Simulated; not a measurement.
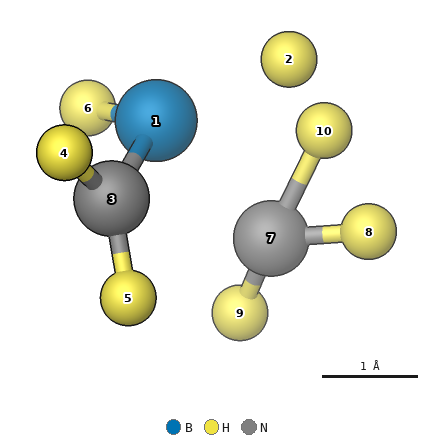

Fig. 1: The input geometry (ball-and-stick view, seen at a tilt; atoms are numbered from 1 in the order of the input).

**Geometry relaxation of BN2H7**

System: BN2H7.
Method: RKS BHLYP-D4/def2-SVP.

The input holds or restrains some coordinates. It belongs to a series of runs on one base structure; here: pulled along the bonds that form and break, towards end B. Figures and captions count atoms from 1; the log counts them from 0 in places.

### Input
```yaml
crystal:
  periodic: [false, false, false]
  atoms:
    - { symbol: B, position_ang: [0.0, 0.0, 0.0] }
    - { symbol: H, position_ang: [0.0, 0.0, 1.54] }
    - { symbol: "N", position_ang: [1.3423, 0.0, -0.775] }
    - { symbol: H, position_ang: [1.8089, -0.9179, -1.0268] }
    - { symbol: H, position_ang: [1.7937, 0.9179, -1.0532] }
    - { symbol: H, position_ang: [-1.0305, 0.0, -0.595] }
    - { symbol: "N", position_ang: [0.0829, 1.7537, 0.5833] }
    - { symbol: H, position_ang: [0.4765, 1.9752, 1.5423] }
    - { symbol: H, position_ang: [-0.2631, 2.537, -0.0414] }
    - { symbol: H, position_ang: [0.0424, 0.8968, 1.5631] }
basis:
  gaussian: { orbitals: def2-SVP }
hamiltonian:
  xc: { name: BHLYP }
  dispersion: d4
relax:
  f_tol: 0.15
  max_steps: 25
  restrain:
    - { distance: [0, 6], at: 1.55, k: 30.0 }
    - { distance: [9, 1], at: 0.66, k: 30.0 }
    - { distance: [0, 1], at: 2.39, k: 30.0 }
    - { distance: [9, 6], at: 2.26, k: 30.0 }
output:
  orbitals: {}
```

Run as:
```bash
dft run input.yaml --threads 2 --pin off --max-ram 3072MiB --backend cpu --events-out ev --progress --plain --runs-dir out
```

### Log
```
The last accepted step is kept in [file] (removed where the run ends without a failure and the disk answers)
Engine: dft, aarch64-unknown-linux-gnu
Functional definition: BHLYP
  parameter a = 0.5
  exchange = (1 - a)*b88_x + a*exact_x
  correlation = lyp_c
878 factors; integrals over basis functions are off by at most 3.3e-4 eV
mean field evaluation 1: about -3754.1923 eV, gradient 5.6e1 eV
mean field evaluation 2: about -3751.7531 eV, gradient 6.4e1 eV
mean field evaluation 4: about -3760.6110 eV, gradient 1.5e0 eV
mean field evaluation 8: about -3760.6169 eV, gradient 2.8e-2 eV
mean field -3760.61687124 eV, -138.2001209802 hartree, gradient 3.6e-5 eV, S^2 0.000000; 0 other end points of the search recorded, 0 dependent functions left out
the calculation of the forces begins
reference -3760.61703309 eV, -138.2001269283 hartree; 13, 13 occupied and 64, 64 virtual orbitals, 878 factors
relax step   1: F+E_penalty+E_count = -3760.74813488 eV  Δ(F+E_penalty+E_count) = +0.000e0 eV  max|allowed force component| = 5.735e0 eV/Å  E_restraint = 26.79654310 eV  max|allowed force component, restraints' pulls added| = 2.770e1 eV/Å  Δτ_max = 0.0000 Å  (25 SCF iters, accepted)
  distance B 0 - N 6 = 1.8500 Å
  distance H 9 - H 1 = 0.8981 Å
  distance B 0 - H 1 = 1.5400 Å
  distance H 9 - N 6 = 1.3023 Å
these checks for a lower state are left out or cut short: starts, cluster_reference, orbital_swaps, neighbouring_geometries, increment
878 factors; integrals over basis functions are off by at most 8.2e-4 eV
mean field evaluation 16: about -3760.9566 eV, gradient 1.6e1 eV
mean field -3762.38115706 eV, -138.2649572883 hartree, gradient 2.1e-5 eV, S^2 0.000000; 0 other end points of the search recorded, 0 dependent functions left out
[... from here on the field's lines of each further geometry are left out, up to the last ...]
relax step   2: F+E_penalty+E_count = -3762.51108908 eV  Δ(F+E_penalty+E_count) = -1.763e0 eV  max|allowed force component| = 6.345e0 eV/Å  E_restraint = 11.56299517 eV  max|allowed force component, restraints' pulls added| = 1.731e1 eV/Å  Δτ_max = 0.1948 Å  (34 SCF iters, accepted)
relax step   3: F+E_penalty+E_count = -3763.92633073 eV  Δ(F+E_penalty+E_count) = -1.415e0 eV  max|allowed force component| = 4.866e0 eV/Å  E_restraint = 3.17190976 eV  max|allowed force component, restraints' pulls added| = 8.913e0 eV/Å  Δτ_max = 0.1950 Å  (30 SCF iters, accepted)
relax step   4: F+E_penalty+E_count = -3765.28237494 eV  Δ(F+E_penalty+E_count) = -1.356e0 eV  max|allowed force component| = 3.355e0 eV/Å  E_restraint = 0.16840230 eV  max|allowed force component, restraints' pulls added| = 2.844e0 eV/Å  Δτ_max = 0.1927 Å  (28 SCF iters, accepted)
relax step   5: F+E_penalty+E_count = -3765.84169466 eV  Δ(F+E_penalty+E_count) = -5.593e-1 eV  max|allowed force component| = 1.819e0 eV/Å  E_restraint = 0.09014863 eV  max|allowed force component, restraints' pulls added| = 1.642e0 eV/Å  Δτ_max = 0.1969 Å  (27 SCF iters, accepted)
relax step   6: F+E_penalty+E_count = -3766.11826160 eV  Δ(F+E_penalty+E_count) = -2.766e-1 eV  max|allowed force component| = 1.416e0 eV/Å  E_restraint = 0.09430802 eV  max|allowed force component, restraints' pulls added| = 9.054e-1 eV/Å  Δτ_max = 0.1909 Å  (27 SCF iters, accepted)
relax step   7: F+E_penalty+E_count = -3766.31477667 eV  Δ(F+E_penalty+E_count) = -1.965e-1 eV  max|allowed force component| = 1.598e0 eV/Å  E_restraint = 0.09151378 eV  max|allowed force component, restraints' pulls added| = 8.404e-1 eV/Å  Δτ_max = 0.2000 Å  (27 SCF iters, accepted)
relax step   8: F+E_penalty+E_count = -3766.50725488 eV  Δ(F+E_penalty+E_count) = -1.925e-1 eV  max|allowed force component| = 1.884e0 eV/Å  E_restraint = 0.10205195 eV  max|allowed force component, restraints' pulls added| = 4.770e-1 eV/Å  Δτ_max = 0.2000 Å  (27 SCF iters, accepted)
relax step   9: F+E_penalty+E_count = -3766.59940525 eV  Δ(F+E_penalty+E_count) = -9.215e-2 eV  max|allowed force component| = 2.256e0 eV/Å  E_restraint = 0.11951367 eV  max|allowed force component, restraints' pulls added| = 3.035e-1 eV/Å  Δτ_max = 0.2000 Å  (26 SCF iters, accepted)
relax step  10: F+E_penalty+E_count = -3766.61942071 eV  Δ(F+E_penalty+E_count) = -2.002e-2 eV  max|allowed force component| = 2.058e0 eV/Å  E_restraint = 0.13001412 eV  max|allowed force component, restraints' pulls added| = 1.941e-1 eV/Å  Δτ_max = 0.1151 Å  (24 SCF iters, accepted)
relax step  11: F+E_penalty+E_count = -3766.59847595 eV  Δ(F+E_penalty+E_count) = +2.094e-2 eV  max|allowed force component| = 2.334e0 eV/Å  E_restraint = 0.11363224 eV  max|allowed force component, restraints' pulls added| = 9.195e-1 eV/Å  Δτ_max = 0.0686 Å  (24 SCF iters, rejected (line search))
the calculation of the forces begins
reference -3766.49759549 eV, -138.4162336104 hartree; 13, 13 occupied and 64, 64 virtual orbitals, 878 factors
relax step  12: F+E_penalty+E_count = -3766.62559862 eV  Δ(F+E_penalty+E_count) = -6.178e-3 eV  max|allowed force component| = 2.162e0 eV/Å  E_restraint = 0.13088659 eV  max|allowed force component, restraints' pulls added| = 5.653e-2 eV/Å  Δτ_max = 0.0342 Å  (23 SCF iters, accepted)
  distance B 0 - N 6 = 1.4758 Å
  distance H 9 - H 1 = 0.7137 Å
  distance B 0 - H 1 = 2.4044 Å
  distance H 9 - N 6 = 2.2712 Å
878 factors; integrals over basis functions are off by at most 4.1e-4 eV
mean field evaluation 96: about -3766.4974 eV, gradient 9.8e-3 eV
```

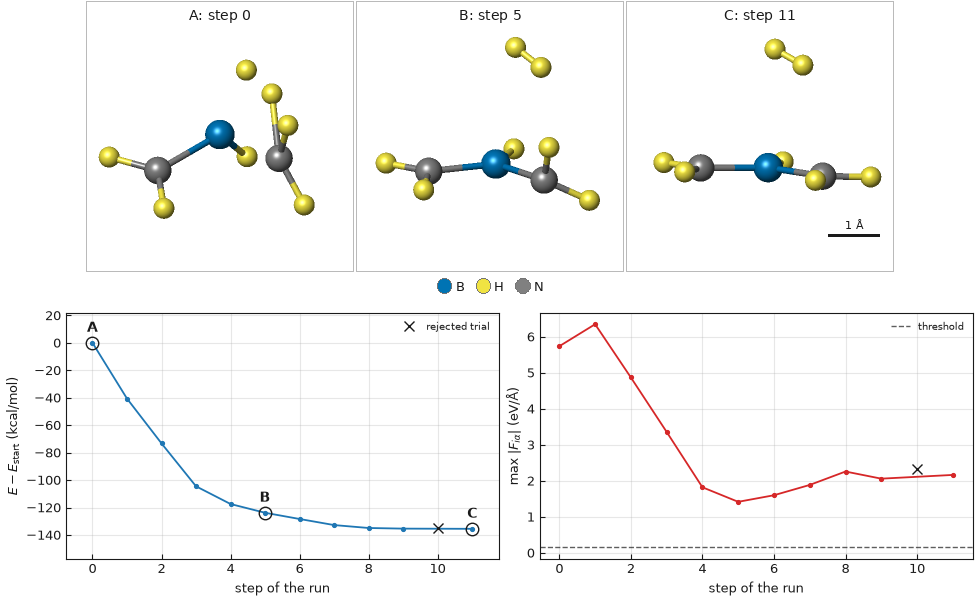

Fig. 2: Frames of the restrained relaxation (ball-and-stick view, seen at a tilt) above the curves, on which the letters mark them (the first geometry is step 0 here and step 1 in the log).

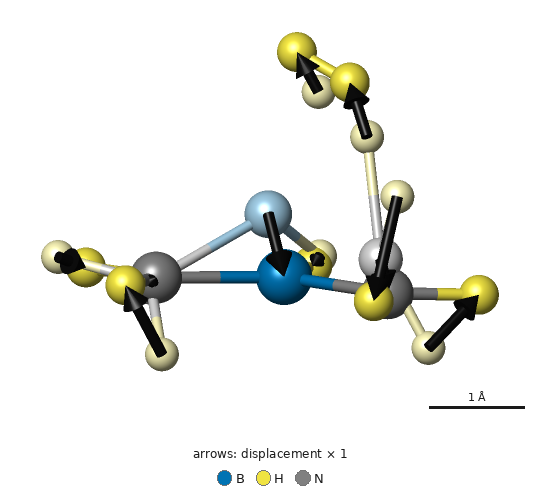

Fig. 3: Start (faint) and end (solid) with the displacements as black arrows, at true length (ball-and-stick view, seen at a tilt). The two geometries are laid on each other by the best rigid fit. After 11 geometry steps the energy has fallen by 135.5 kcal/mol. Largest force component: 5.7 eV/Å at the start, 2.2 eV/Å at the end. The line search rejected the trial step at point 10 (counted from 0) and went back. H8 moves most after the best rigid fit: 1.13 Å. By element the largest moves are H 1.13 Å, B 0.74 Å, N 0.37 Å. Among the contacts that change: N7–H10 1.302 → 2.271 Å, B1–N7 1.850 → 1.476 Å, H2–H10 0.898 → 0.714 Å, B1–N3 1.550 → 1.398 Å. Among the angles that change: H4–N3–H5 120.0° → 113.8°, B1–N3–H5 120.0° → 124.0°, B1–N3–H4 120.0° → 122.2°. (Atoms are counted from 1 in the order of the input.)

```
mean field -3766.49744077 eV, -138.4162279247 hartree, gradient 2.6e-5 eV, S^2 0.000000; 1 other end points of the search recorded, 0 dependent functions left out
the calculation of the forces begins
reference -3766.49759549 eV, -138.4162336104 hartree; 13, 13 occupied and 64, 64 virtual orbitals, 878 factors
Total energy: -3766.62575333 eV, -138.4209433243 hartree
Atom 0 at     0.118658     0.625072    -0.374190 Å, force    -0.179364     2.162236     0.561529 eV/Å
Atom 1 at     0.124197    -0.317414     1.837807 Å, force     0.363627    -1.729362     0.292550 eV/Å
Atom 2 at     1.349092     0.023945    -0.656381 Å, force     0.036983    -0.016297    -0.016355 eV/Å
Atom 3 at     1.415535    -0.876908    -1.089674 Å, force    -0.002974    -0.006555     0.008234 eV/Å
Atom 4 at     2.237693     0.428442    -0.424249 Å, force     0.010551     0.007713    -0.016600 eV/Å
Atom 5 at    -0.898776     0.061957    -0.673055 Å, force     0.000266     0.009251     0.005140 eV/Å
Atom 6 at     0.015314     1.957587     0.251623 Å, force     0.158624    -1.774234    -1.128771 eV/Å
Atom 7 at     0.805023     2.496056     0.556055 Å, force     0.004342     0.022307    -0.019000 eV/Å
Atom 8 at    -0.870984     2.388737     0.429500 Å, force    -0.005159     0.011326    -0.021317 eV/Å
Atom 9 at    -0.042653     0.375228     1.879863 Å, force    -0.386896     1.313615     0.334591 eV/Å
Dipole moment:     0.281456     0.093254     0.036995 e Å
```

### Trajectory as extended XYZ (Å, eV, eV/Å), 12 frames, from step=1 to step=12
```
10
Properties=species:S:1:pos:R:3:forces:R:3 step=1 energy=-3760.74813
B     0.0000    0.0000    0.0000    4.4681   5.7346  -0.5505
H     0.0000    0.0000    1.5400    0.1426  -2.6449   0.1052
N     1.3423    0.0000   -0.7750   -1.1062  -1.8160   0.8865
H     1.8089   -0.9179   -1.0268   -0.7687   2.2209   0.0956
H     1.7937    0.9179   -1.0532   -0.8496  -2.1884   1.0018
H    -1.0305    0.0000   -0.5950   -0.6161  -1.1566   0.8975
N     0.0829    1.7537    0.5833   -0.0803   0.8056  -1.0746
H     0.4765    1.9752    1.5423    0.4988   1.7774  -2.1972
H    -0.2631    2.5370   -0.0414    0.4356  -1.0676   2.0379
H     0.0424    0.8968    1.5631   -2.1242  -1.6651  -1.2024
10
Properties=species:S:1:pos:R:3:forces:R:3 step=2 energy=-3762.51109
B     0.0325    0.1327   -0.1282    3.3512   6.3447  -1.0707
H     0.0030   -0.0195    1.7249    0.1265  -1.6221   0.8150
N     1.3492   -0.0073   -0.7820   -1.3935  -1.1454   0.8934
H     1.8028   -0.9046   -1.0275   -0.5809   1.3451  -0.2160
H     1.7925    0.8965   -1.0457   -0.2759  -1.5206   0.9408
H    -1.0447   -0.0128   -0.5952   -0.4335  -1.4792   0.7509
N     0.1042    1.7894    0.4698    0.9955  -1.7462   1.2056
H     0.4724    1.9891    1.4873   -0.7451   0.5536  -3.6693
H    -0.2705    2.5556   -0.0457   -0.2458   0.5605   0.1095
H     0.0118    0.7437    1.6796   -0.7985  -1.2904   0.2407
10
Properties=species:S:1:pos:R:3:forces:R:3 step=3 energy=-3763.92633
B     0.0639    0.2836   -0.2475    0.8050   4.8665  -0.2348
H    -0.0033   -0.0560    1.8575    0.0419  -4.1321   0.8485
N     1.3416   -0.0115   -0.7769   -0.1615  -0.3215   0.1153
H     1.7921   -0.8963   -1.0304   -0.6692   0.9085  -0.2242
H     1.7937    0.8812   -1.0340    0.1855  -1.2932   0.7923
H    -1.0477   -0.0356   -0.5850    0.3111  -1.0227   0.5923
N     0.1415    1.8154    0.3646    1.8727  -3.0536   2.6837
H     0.4517    1.9857    1.4265   -0.9110   0.0208  -4.2580
H    -0.2802    2.5762   -0.0625   -1.1396   1.5083  -0.6112
H    -0.0002    0.6199    1.8250   -0.3350   2.5190   0.2961
10
Properties=species:S:1:pos:R:3:forces:R:3 step=4 energy=-3765.28237
B     0.0752    0.4383   -0.3302    0.3793   1.8411   0.3190
H    -0.0127   -0.1502    1.9606    0.0903  -3.3554   0.2491
N     1.3406   -0.0017   -0.7752   -0.7653   0.1232   0.1778
H     1.7578   -0.8780   -1.0426   -0.4968   0.1727  -0.2930
H     1.8265    0.8482   -1.0062    0.9513  -0.3555   0.3793
H    -1.0199   -0.0562   -0.5554    0.5790  -0.2014   0.2999
N     0.2095    1.8348    0.2869   -0.4008  -0.0617  -0.5149
H     0.4335    1.9764    1.2834   -0.0554  -0.1096  -1.5101
H    -0.3295    2.6193   -0.0780   -0.0408  -0.6405   0.4063
H    -0.0278    0.5317    1.9940   -0.2408   2.5870   0.4866
10
Properties=species:S:1:pos:R:3:forces:R:3 step=5 energy=-3765.84170
B     0.0910    0.5000   -0.3313    1.5379   1.7951   0.1453
H     0.0064   -0.2064    1.9715    0.2355  -1.8194   0.2217
N     1.3134   -0.0053   -0.7893    0.6787   1.6419   0.1910
H     1.6498   -0.8923   -1.1211   -0.3704   0.1256  -0.0522
H     1.9553    0.8082   -0.8628   -0.1945  -1.5413   0.1571
H    -0.9119   -0.0381   -0.4844   -1.2656  -0.8005  -0.0799
N     0.2083    1.8916    0.2214   -0.1591  -0.9432  -1.3347
H     0.5021    2.0310    1.1598    0.3944   0.0918   0.3490
H    -0.4698    2.5774   -0.0348   -0.5279   0.0913   0.0653
H    -0.0916    0.4965    2.0083   -0.3289   1.3587   0.3375
10
Properties=species:S:1:pos:R:3:forces:R:3 step=6 energy=-3766.11826
B     0.1188    0.5397   -0.3368   -0.3894   1.2024   0.1687
H     0.0188   -0.2275    1.9374    0.2302  -1.4156   0.3723
N     1.3233    0.0110   -0.7830    0.7379   0.9054   0.2889
H     1.5860   -0.8857   -1.1506   -0.2777   0.0739   0.1049
H     2.0626    0.7153   -0.7350   -0.1080  -0.8456  -0.2156
H    -0.9296   -0.0764   -0.4294    0.3278   0.2468  -0.1340
N     0.1929    1.9469    0.1880   -0.8410  -0.5976  -0.7618
H     0.6193    2.1095    1.0911    0.0004   0.0759  -0.4483
H    -0.6246    2.5514    0.0481    0.6208  -0.6729   0.3998
H    -0.1144    0.4787    1.9076   -0.3010   1.0272   0.2251
10
Properties=species:S:1:pos:R:3:forces:R:3 step=7 energy=-3766.31478
B     0.1016    0.5704   -0.3457   -0.0534   1.5849   0.1726
H     0.0464   -0.2638    1.9058    0.2389  -1.5984   0.4218
N     1.3225    0.0170   -0.7168    0.5683   0.4828   0.1718
H     1.5224   -0.8950   -1.0828   -0.1688   0.0572   0.0654
H     2.1096    0.6526   -0.6694    0.0075  -0.5161  -0.1084
H    -0.9155   -0.0659   -0.5336    0.1142   0.3981   0.0154
N     0.1342    1.9720    0.1859   -0.8255  -1.2149  -0.6924
H     0.7315    2.2183    0.9664   -0.1103  -0.0118  -0.5100
H    -0.7269    2.5167    0.1689    0.5374  -0.4290   0.2756
H    -0.0726    0.4403    1.8588   -0.3081   1.2472   0.1882
10
Properties=species:S:1:pos:R:3:forces:R:3 step=8 energy=-3766.50725
B     0.1187    0.6086   -0.3718   -0.4379   1.8843   0.3285
H     0.1076   -0.2685    1.8644    0.3325  -1.6889   0.3735
N     1.3414    0.0001   -0.6581    0.3102   0.3591   0.0729
H     1.4510   -0.9159   -1.0519   -0.0773   0.0997   0.0184
H     2.1895    0.5401   -0.5985    0.0500  -0.2779   0.0236
H    -0.8970    0.0120   -0.6531    0.0897   0.2566   0.0743
N     0.0509    1.9815    0.2033    0.0457  -1.6347  -0.7433
H     0.7763    2.3276    0.8236   -0.3358  -0.0292  -0.4770
H    -0.8399    2.4486    0.3191    0.4125  -0.2751   0.0689
H    -0.0455    0.4286    1.8602   -0.3897   1.3061   0.2601
10
Properties=species:S:1:pos:R:3:forces:R:3 step=9 energy=-3766.59940
B     0.1110    0.6174   -0.3897   -0.2390   2.2564   0.4962
H     0.1394   -0.2803    1.8398    0.3999  -1.7182   0.3067
N     1.3461    0.0301   -0.6813    0.1873   0.0201   0.1205
H     1.4219   -0.8933   -1.0637    0.0058   0.0268  -0.0136
H     2.2327    0.4517   -0.4519   -0.1724  -0.0989  -0.0688
H    -0.9056    0.0474   -0.6903    0.0580   0.0504   0.0255
N     0.0127    1.9617    0.2236    0.3611  -1.6708  -0.9526
H     0.8070    2.4205    0.6492   -0.3035  -0.0689  -0.2141
H    -0.8700    2.3986    0.4220    0.1201  -0.0905  -0.0201
H    -0.0421    0.4088    1.8795   -0.4172   1.2935   0.3203
10
Properties=species:S:1:pos:R:3:forces:R:3 step=10 energy=-3766.61942
B     0.1168    0.6322   -0.3925   -0.1444   2.0584   0.7626
H     0.1277   -0.3089    1.8203    0.3673  -1.7365   0.2509
N     1.3482    0.0173   -0.6448   -0.0121   0.0491  -0.1006
H     1.4162   -0.8924   -1.0592   -0.0058   0.0168  -0.0315
H     2.2364    0.4382   -0.4431    0.0232  -0.0127   0.0344
H    -0.8990    0.0701   -0.6978   -0.0062   0.0141   0.0029
N     0.0132    1.9554    0.2531    0.1490  -1.7404  -1.2540
H     0.8041    2.4908    0.5580    0.0313   0.0299   0.0108
H    -0.8718    2.3786    0.4546   -0.0116   0.0178  -0.0607
H    -0.0386    0.3815    1.8886   -0.3907   1.3036   0.3852
10
Properties=species:S:1:pos:R:3:forces:R:3 step=11 energy=-3766.59848 accepted=F
B     0.1177    0.6356   -0.3815   -0.1589   2.0687   0.6593
H     0.0950   -0.3310    1.8197    0.2453  -2.3343   0.2460
N     1.3479    0.0234   -0.6459   -0.0591  -0.0030  -0.0908
H     1.4087   -0.8893   -1.0546   -0.0065   0.0053  -0.0240
H     2.2388    0.4242   -0.4224    0.0584   0.0411   0.0294
H    -0.9002    0.0746   -0.6848    0.0137   0.0077   0.0031
N     0.0086    1.9618    0.2558    0.1432  -1.7548  -1.1802
H     0.7934    2.5108    0.5514    0.0420   0.0335  -0.0014
H    -0.8813    2.3869    0.4323    0.0126   0.0121  -0.0387
H     0.0246    0.3657    1.8672   -0.2907   1.9237   0.3974
10
Properties=species:S:1:pos:R:3:forces:R:3 step=12 energy=-3766.62560
B     0.1187    0.6251   -0.3742   -0.1794   2.1622   0.5615
H     0.1242   -0.3174    1.8378    0.3636  -1.7294   0.2925
N     1.3491    0.0239   -0.6564    0.0370  -0.0163  -0.0164
H     1.4155   -0.8769   -1.0897   -0.0030  -0.0066   0.0082
H     2.2377    0.4284   -0.4242    0.0106   0.0077  -0.0166
H    -0.8988    0.0620   -0.6731    0.0003   0.0093   0.0051
N     0.0153    1.9576    0.2516    0.1586  -1.7742  -1.1288
H     0.8050    2.4961    0.5561    0.0043   0.0223  -0.0190
H    -0.8710    2.3887    0.4295   -0.0052   0.0113  -0.0213
H    -0.0427    0.3752    1.8799   -0.3869   1.3136   0.3346
```

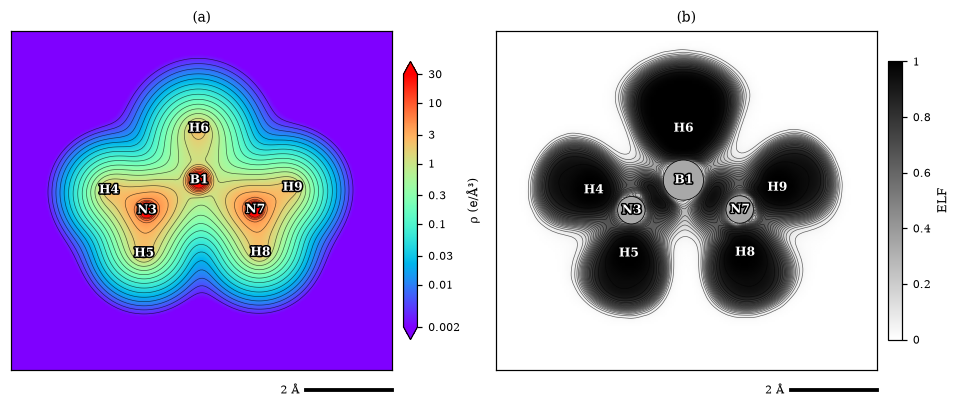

Fig. 4: (a) electron density; (b) electron localisation function on the plane of atoms H4, N3 and H5. Grey discs, where drawn, cover atomic cores. N–H (1.00 Å): ρ is about 2.9 e/Å³ halfway, with its minimum of 2.3 e/Å³ about 0.8 Å from N; the ELF climbs to about 1 towards the hydrogen, as it does in any bond to H; a covalent bond by its length.

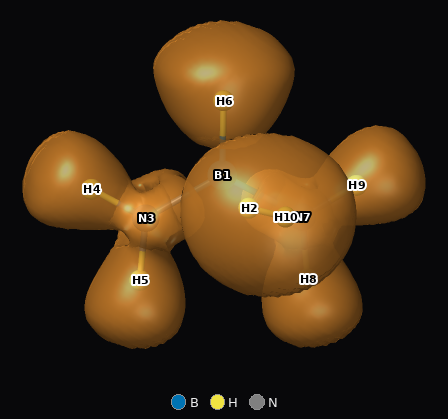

Fig. 5: Isosurface of the ELF at 0.75 (orange), seen from the side. Only the valence region is drawn (cores and ρ < 0.01 e/Å³ removed). B–N (1.40 Å): the ELF peaks at about 0.95 between the atoms (a polar covalent bond).

### Key numbers

- outcome: converged under the restraints of the input
- total energy: −3766.6258 eV
- mean-field energy: −3766.4976 eV
- largest force (length of the vector) at the end, held atoms and coordinates included: 2.241 eV/Å
- hardware: 2 threads of Arm Neoverse V1, 24 GiB of memory available, shared host
- wall time: 15 s (CPU time 30 s)
- peak memory: 0.14 GiB
